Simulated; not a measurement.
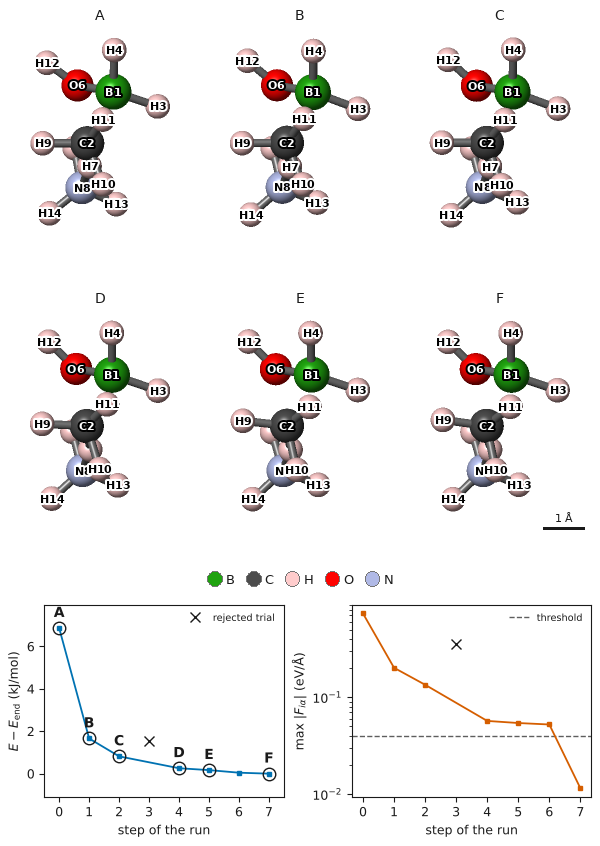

Frames of a constrained relaxation of CH10BNO, marked on the history of the run. The picture is a ball-and-stick view, seen from a free direction.

The reaction that was planned forms B1–O6, H5–N8, C2–H7 and breaks B1–C2, H5–O6, H7–N8 (atoms numbered from 1 in input order).

All numbers below come from RKS PBE0-D4/def2-SVP.

Input
```yaml
crystal:
  periodic: [false, false, false]
  atoms:
    - {symbol: B, position_ang: [-0.537100, -1.072200, 0.303200]}
    - {symbol: C, position_ang: [0.066400, 0.363300, 1.277200]}
    - {symbol: H, position_ang: [-1.631500, -0.805200, -0.092900]}
    - {symbol: H, position_ang: [-0.516800, -1.987600, 1.067100]}
    - {symbol: H, position_ang: [0.350100, 0.085100, -1.524800]}
    - {symbol: O, position_ang: [0.335400, -1.366100, -0.875800]}
    - {symbol: H, position_ang: [-0.018600, 0.725700, -0.081800]}
    - {symbol: N, position_ang: [0.140900, 1.091200, -1.270400]}
    - {symbol: H, position_ang: [1.152500, 0.416800, 1.380600]}
    - {symbol: H, position_ang: [-0.347600, 1.378000, 1.380900]}
    - {symbol: H, position_ang: [-0.286500, -0.102700, 2.194100]}
    - {symbol: H, position_ang: [1.104500, -1.857000, -0.596000]}
    - {symbol: H, position_ang: [-0.717200, 1.405900, -1.701700]}
    - {symbol: H, position_ang: [0.905500, 1.724700, -1.459600]}
basis:
  gaussian: {orbitals: def2-SVP}
hamiltonian: {xc: pbe0, dispersion: d4}
relax: {f_tol: 0.04, max_steps: 150, escape_saddle: false, constraints: [{distance: [0, 5]}, {distance: [4, 7]}, {distance: [1, 6]}, {distance: [0, 1]}, {distance: [4, 5]}, {distance: [6, 7]}]}
```

Run as
```bash
dft run in.yaml --threads 3 --pin off --events-out ev --progress --plain --max-ram 6092MiB
```

Describe the path.

The atom that moves furthest after the best rigid fit is H11 (0.22 Å). By element the largest moves are H 0.22 Å, O 0.05 Å, B 0.05 Å, N 0.04 Å, C 0.02 Å. Some distances before and after: B1–H3 1.194 → 1.229 Å, B1–H4 1.192 → 1.223 Å, C2–H11 1.087 → 1.100 Å, C2–H10 1.101 → 1.110 Å. Among the angles between lasting bonds that change: H5–N8–H7 88.6° → 91.1°, H9–C2–H11 105.3° → 107.5°. After 6 accepted moves (7 points after the start) the energy has fallen by 6.87 kJ/mol. The largest force component left free by the constraints goes from 0.73 to 0.011 eV/Å. The line search rejected the trial step at point 3 of the run, counted from 0. The run took about 50 core-seconds on a shared host. From step 0 to 1: H12 moves most (0.06 Å), energy −5.21 kJ/mol. From step 1 to 2: H10 moves most (0.05 Å), energy −0.84 kJ/mol. From step 2 to 4: H11 moves most (0.06 Å), energy −0.56 kJ/mol. From step 4 to 5: H11 moves most (0.09 Å), energy −0.09 kJ/mol. From step 5 to 7: H11 moves most (0.03 Å), energy −0.17 kJ/mol.

```csv
step,"E − E(0), kJ/mol","largest force component, eV/Å",note
0,0.00,0.7320,
1,-5.21,0.2013,
2,-6.05,0.1345,
3,-5.34,0.3579,rejected
4,-6.61,0.0569,
5,-6.70,0.0541,
6,-6.82,0.0523,
7,-6.87,0.0115,
```

Hardware used: 3 threads of Intel Xeon at 2.3 GHz. The machine was shared with other jobs. The program was a development build.
